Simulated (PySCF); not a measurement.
# C2H3I (SMILES C=CI): HF/STO-3G

Aim: the energy change on altering one bond length of C2H3I at HF/STO-3G, from 2 runs. Input form: a Python script.

The results are computed with PySCF 2.14.0.

4 further runs of the same task are left out: 4 set aside as unsound or not needed. Runs told in other sessions of the task aren't counted.

## (1) Starting point

C2H3I: 6 atoms, total charge 0, spin state singlet. As SMILES, `C=CI`. The coordinates come from a GFN2-xTB relaxation.

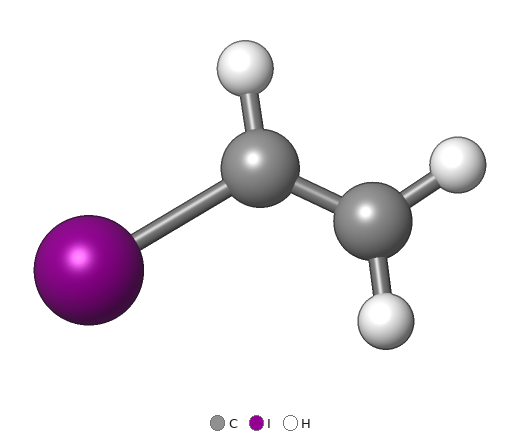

Viewed from a chosen angle; carbon grey, iodine purple, hydrogen white.

## (2) The energy at HF/STO-3G

The input, input.py:

```python
# C=CI
from pyscf import gto

mol = gto.Mole()
mol.atom = [
    ('C', (-0.623630, 0.074510, -0.453950)),
    ('C', (0.367050, 0.159830, 0.405510)),
    ('I', (1.855940, -1.318090, 0.606980)),
    ('H', (-0.746580, -0.761190, -1.121300)),
    ('H', (-1.360720, 0.858360, -0.517770)),
    ('H', (0.507930, 0.986570, 1.080530)),
]
mol.verbose = 4
mol.basis = 'sto-3g'
mol.max_memory = 1860
mol.build()

mf = mol.RHF()
mf.conv_tol = 1e-10
mf.kernel()
if not mf.converged:
    mf = mf.newton().run(mf.mo_coeff, mf.mo_occ)

e_tot = mf.e_tot
print('Final energy', e_tot)
```

The run is started by

```sh
$ OMP_NUM_THREADS=1 python input.py
```

Log:

```text
PySCF version 2.14.0

[INPUT] num. atoms = 6
[INPUT] num. electrons = 68
[INPUT] charge = 0
[INPUT] spin (= nelec alpha-beta = 2S) = 0
[INPUT] symmetry False subgroup None
[INPUT] Mole.unit = angstrom
[INPUT] Symbol           X                Y                Z      unit          X                Y                Z       unit  Magmom
[INPUT]  1 C     -0.623630000000   0.074510000000  -0.453950000000 AA   -1.178489903063   0.140803493541  -0.857841174246 Bohr   0.0
[INPUT]  2 C      0.367050000000   0.159830000000   0.405510000000 AA    0.693623974022   0.302034926489   0.766302840772 Bohr   0.0
[INPUT]  3 I      1.855940000000  -1.318090000000   0.606980000000 AA    3.507218303625  -2.490829107528   1.147025963089 Bohr   0.0
[INPUT]  4 H     -0.746580000000  -0.761190000000  -1.121300000000 AA   -1.410831730078  -1.438440628758  -2.118949903475 Bohr   0.0
[INPUT]  5 H     -1.360720000000   0.858360000000  -0.517770000000 AA   -2.571388132218   1.622065316282  -0.978443495516 Bohr   0.0
[INPUT]  6 H      0.507930000000   0.986570000000   1.080530000000 AA    0.959848590450   1.864347102712   2.041905769376 Bohr   0.0

nuclear repulsion = 189.957775848548
number of shells = 20
number of NR pGTOs = 120
number of NR cGTOs = 40
basis = sto-3g
ecp = {}

******** <class 'pyscf.scf.hf.RHF'> ********
method = RHF
initial guess = minao
damping factor = 0
level_shift factor = 0
DIIS = <class 'pyscf.scf.diis.CDIIS'>
diis_start_cycle = 1
diis_space = 8
diis_damp = 0
SCF conv_tol = 1e-10
SCF conv_tol_grad = None
SCF max_cycles = 50
direct_scf = True
direct_scf_tol = 1e-13
Set gradient conv threshold to 1e-05
Initial guess from minao.
init E= -6905.38342281631
  HOMO = -0.367181429549144  LUMO = -0.0709920898061863  gap/eV = 8.05972
cycle= 1 E= -6927.11323983319  delta_E= -21.7  |g|= 0.325  |ddm|= 3.06
  HOMO = -0.212614880571874  LUMO = 0.216426852938751  gap/eV = 11.67482
cycle= 2 E= -6927.18859474962  delta_E= -0.0754  |g|= 0.0939  |ddm|= 0.916
  HOMO = -0.254356389140141  LUMO = 0.305888077159318  gap/eV = 15.24503
cycle= 3 E= -6927.19344136314  delta_E= -0.00485  |g|= 0.0271  |ddm|= 0.198
  HOMO = -0.264226092194211  LUMO = 0.297872830954167  gap/eV = 15.29549
cycle= 4 E= -6927.19394007167  delta_E= -0.000499  |g|= 0.00905  |ddm|= 0.0756
  HOMO = -0.264715709899106  LUMO = 0.298225126335834  gap/eV = 15.31840
cycle= 5 E= -6927.19398407815  delta_E= -4.4e-05  |g|= 0.00322  |ddm|= 0.016
  HOMO = -0.264985691518775  LUMO = 0.299202479763885  gap/eV = 15.35234
cycle= 6 E= -6927.19399086429  delta_E= -6.79e-06  |g|= 0.000731  |ddm|= 0.00831
  HOMO = -0.265147233797254  LUMO = 0.299281333585783  gap/eV = 15.35888
cycle= 7 E= -6927.19399122667  delta_E= -3.62e-07  |g|= 0.000158  |ddm|= 0.00202
  HOMO = -0.265154090572114  LUMO = 0.299273029271589  gap/eV = 15.35884
cycle= 8 E= -6927.19399124285  delta_E= -1.62e-08  |g|= 2.36e-05  |ddm|= 0.000465
  HOMO = -0.26515477235263  LUMO = 0.299273733188679  gap/eV = 15.35888
cycle= 9 E= -6927.19399124317  delta_E= -3.2e-10  |g|= 1.42e-06  |ddm|= 6.97e-05
  HOMO = -0.265154626965001  LUMO = 0.299273342963246  gap/eV = 15.35887
cycle= 10 E= -6927.19399124318  delta_E= -4.55e-12  |g|= 1.5e-07  |ddm|= 3.69e-06
  HOMO = -0.265154638629065  LUMO = 0.299273337158008  gap/eV = 15.35887
Extra cycle  E= -6927.19399124318  delta_E= 9.09e-13  |g|= 4.42e-08  |ddm|= 3.11e-07
converged SCF energy = -6927.19399124318
Final energy -6927.193991243177
```

It took 1.1 s on 1 thread of Arm Neoverse V1, shared host; peak memory 0.12 GiB.

## (3) The distorted shape

The input, calc.py:

```python
from pyscf import gto

mol = gto.M(
    atom='''
C     -1.814719     1.256824    -0.615123
C     -0.824039     1.342144     0.244337
I      1.855940    -1.318090     0.606980
H     -1.937669     0.421124    -1.282473
H     -2.551809     2.040674    -0.678943
H     -0.683159     2.168884     0.919357
''',
    charge=0,
    basis='sto-3g',
    verbose=4,
    max_memory=1860,
    spin=0,
)

hf = mol.RHF()
hf.conv_tol = 1e-10
hf.kernel()
if not hf.converged:
    hf = hf.newton().run(hf.mo_coeff, hf.mo_occ)

energy = hf.e_tot
print('E(%s) = %.9f' % ('HF', energy))
```

The run is started by

```sh
$ OMP_NUM_THREADS=1 python calc.py
```

Log:

```text
PySCF version 2.14.0

[INPUT] num. atoms = 6
[INPUT] num. electrons = 68
[INPUT] charge = 0
[INPUT] spin (= nelec alpha-beta = 2S) = 0
[INPUT] symmetry False subgroup None
[INPUT] Mole.unit = angstrom
[INPUT] Symbol           X                Y                Z      unit          X                Y                Z       unit  Magmom
[INPUT]  1 C     -1.814719000000   1.256824000000  -0.615123000000 AA   -3.429321903045   2.375053146780  -1.162414002921 Bohr   0.0
[INPUT]  2 C     -0.824039000000   1.342144000000   0.244337000000 AA   -1.557208025960   2.536284579728   0.461730012098 Bohr   0.0
[INPUT]  3 I      1.855940000000  -1.318090000000   0.606980000000 AA    3.507218303625  -2.490829107528   1.147025963089 Bohr   0.0
[INPUT]  4 H     -1.937669000000   0.421124000000  -1.282473000000 AA   -3.661663730060   0.795809024481  -2.423522732149 Bohr   0.0
[INPUT]  5 H     -2.551809000000   2.040674000000  -0.678943000000 AA   -4.822220132200   3.856314969521  -1.283016324191 Bohr   0.0
[INPUT]  6 H     -0.683159000000   2.168884000000   0.919357000000 AA   -1.290983409532   4.098596755951   1.737332940702 Bohr   0.0

nuclear repulsion = 126.66034924445
number of shells = 20
number of NR pGTOs = 120
number of NR cGTOs = 40
basis = sto-3g
ecp = {}

******** <class 'pyscf.scf.hf.RHF'> ********
method = RHF
initial guess = minao
damping factor = 0
level_shift factor = 0
DIIS = <class 'pyscf.scf.diis.CDIIS'>
diis_start_cycle = 1
diis_space = 8
diis_damp = 0
SCF conv_tol = 1e-10
SCF conv_tol_grad = None
SCF max_cycles = 50
direct_scf = True
direct_scf_tol = 1e-13
Set gradient conv threshold to 1e-05
[... 1 set-up line as earlier in the session ...]
init E= -6904.8556562938
  HOMO = -0.307759914631597  LUMO = -0.189296462826588  gap/eV = 3.22355
cycle= 1 E= -6926.8013503046  delta_E= -21.9  |g|= 0.251  |ddm|= 2.83

WARN: HOMO -0.059247971144416 == LUMO -0.0590721859062043

cycle= 2 E= -6926.51290090816  delta_E= 0.288  |g|= 0.626  |ddm|= 3.34
  HOMO = -0.0952462180497766  LUMO = -0.0764327562281781  gap/eV = 0.51194
cycle= 3 E= -6926.84552341778  delta_E= -0.333  |g|= 0.228  |ddm|= 3.38
  HOMO = -0.106610229571264  LUMO = -0.0721666921614527  gap/eV = 0.93726
cycle= 4 E= -6926.87936941678  delta_E= -0.0338  |g|= 0.185  |ddm|= 0.388
  HOMO = -0.102647205080406  LUMO = -0.0744268217881204  gap/eV = 0.76792
cycle= 5 E= -6926.86507135289  delta_E= 0.0143  |g|= 0.196  |ddm|= 0.179
  HOMO = -0.0877243094470086  LUMO = -0.0646903146197521  gap/eV = 0.62679
cycle= 6 E= -6926.57173117634  delta_E= 0.293  |g|= 0.48  |ddm|= 3.39
  HOMO = -0.0944696053675  LUMO = -0.0501302973519713  gap/eV = 1.20653
cycle= 7 E= -6926.79054212201  delta_E= -0.219  |g|= 0.327  |ddm|= 3.37
  HOMO = -0.17405675807204  LUMO = -0.0496390269686209  gap/eV = 3.38558
cycle= 8 E= -6926.82588156374  delta_E= -0.0353  |g|= 0.325  |ddm|= 0.814
  HOMO = -0.152049959448208  LUMO = -0.0637663823053611  gap/eV = 2.40232
cycle= 9 E= -6926.87984574414  delta_E= -0.054  |g|= 0.212  |ddm|= 0.487
  HOMO = -0.14981889687884  LUMO = -0.0621387346653217  gap/eV = 2.38590
cycle= 10 E= -6926.92438291272  delta_E= -0.0445  |g|= 0.0955  |ddm|= 0.583
  HOMO = -0.156606711856805  LUMO = -0.0555187657987994  gap/eV = 2.75074
cycle= 11 E= -6926.93294994453  delta_E= -0.00857  |g|= 0.058  |ddm|= 0.199
  HOMO = -0.185365551480734  LUMO = -0.00239307147093981  gap/eV = 4.97893
cycle= 12 E= -6926.9363047685  delta_E= -0.00335  |g|= 0.0741  |ddm|= 0.53
  HOMO = -0.188504966546371  LUMO = -0.00124471063499909  gap/eV = 5.09561
cycle= 13 E= -6926.93739009126  delta_E= -0.00109  |g|= 0.0568  |ddm|= 0.0403
  HOMO = -0.191061748972245  LUMO = -0.00387164596212541  gap/eV = 5.09370
cycle= 14 E= -6926.9388670485  delta_E= -0.00148  |g|= 0.0259  |ddm|= 0.082
  HOMO = -0.192148834851346  LUMO = -0.00765561189492003  gap/eV = 5.02032
cycle= 15 E= -6926.93927416916  delta_E= -0.000407  |g|= 0.00239  |ddm|= 0.0677
  HOMO = -0.192724756293905  LUMO = -0.00725547759783929  gap/eV = 5.04688
cycle= 16 E= -6926.93927810498  delta_E= -3.94e-06  |g|= 0.000502  |ddm|= 0.00643
  HOMO = -0.192665096660216  LUMO = -0.00734689744328931  gap/eV = 5.04277
cycle= 17 E= -6926.93928110206  delta_E= -3e-06  |g|= 0.00035  |ddm|= 0.013
  HOMO = -0.192613591277087  LUMO = -0.00737047487429054  gap/eV = 5.04072
cycle= 18 E= -6926.93928278236  delta_E= -1.68e-06  |g|= 0.000497  |ddm|= 0.0178
  HOMO = -0.192667135850841  LUMO = -0.00732861236226756  gap/eV = 5.04332
cycle= 19 E= -6926.93928291226  delta_E= -1.3e-07  |g|= 3.87e-05  |ddm|= 0.00192
  HOMO = -0.192661329690971  LUMO = -0.00732651764014591  gap/eV = 5.04322
cycle= 20 E= -6926.93928291683  delta_E= -4.57e-09  |g|= 6.6e-06  |ddm|= 0.000728
  HOMO = -0.192660353058994  LUMO = -0.00732623969028778  gap/eV = 5.04320
cycle= 21 E= -6926.9392829171  delta_E= -2.72e-10  |g|= 4.06e-06  |ddm|= 0.000211
  HOMO = -0.192660459859084  LUMO = -0.00732668265358549  gap/eV = 5.04319
cycle= 22 E= -6926.93928291721  delta_E= -1.09e-10  |g|= 2.52e-06  |ddm|= 7.32e-05
  HOMO = -0.192660274482691  LUMO = -0.0073265411819402  gap/eV = 5.04319
cycle= 23 E= -6926.93928291726  delta_E= -5.55e-11  |g|= 1.51e-06  |ddm|= 4.59e-05
  HOMO = -0.192660316223942  LUMO = -0.00732642784348592  gap/eV = 5.04319
Extra cycle  E= -6926.93928291728  delta_E= -1.55e-11  |g|= 1.46e-06  |ddm|= 1.06e-05
converged SCF energy = -6926.93928291728
E(HF) = -6926.939282917
```

It took 1 s on 1 thread of Arm Neoverse V1, shared host; peak memory 0.12 GiB.

## (4) What came out

At HF/STO-3G:

```
                                                         quantity           value
                                        first shape: total energy  -6927.19399 Eh
                                       first shape: dipole moment          1.56 D
                                         first shape: HOMO energy        -7.22 eV
                                         first shape: LUMO energy         8.14 eV
                                       first shape: HOMO–LUMO gap        15.36 eV
                                    distorted shape: total energy  -6926.93928 Eh
                                   distorted shape: dipole moment          5.22 D
                                     distorted shape: HOMO energy        -5.24 eV
                                     distorted shape: LUMO energy        -0.20 eV
                                   distorted shape: HOMO–LUMO gap         5.04 eV
energy change with the C2–I3 bond stretched from 2.108 to 3.794 Å        6.931 eV
```

In words: One bond (distorted shape) is far stretched, which a spin-restricted single reference describes badly; a broken-symmetry solution may lie lower. With the C2–I3 bond stretched from 2.108 to 3.794 Å the energy rises by 6.93 eV (669 kJ/mol). The first shape isn't relaxed at this level, so the change isn't measured from a minimum. A restricted reference can't describe the breaking bond well at this length. The minimal basis adds a large error of its own. Mulliken charges (first shape) run from -0.15 on C2 to +0.09 on H6. Relativity is left out (first shape) although the molecule holds a heavy atom. Relativity is left out (distorted shape) although the molecule holds a heavy atom.
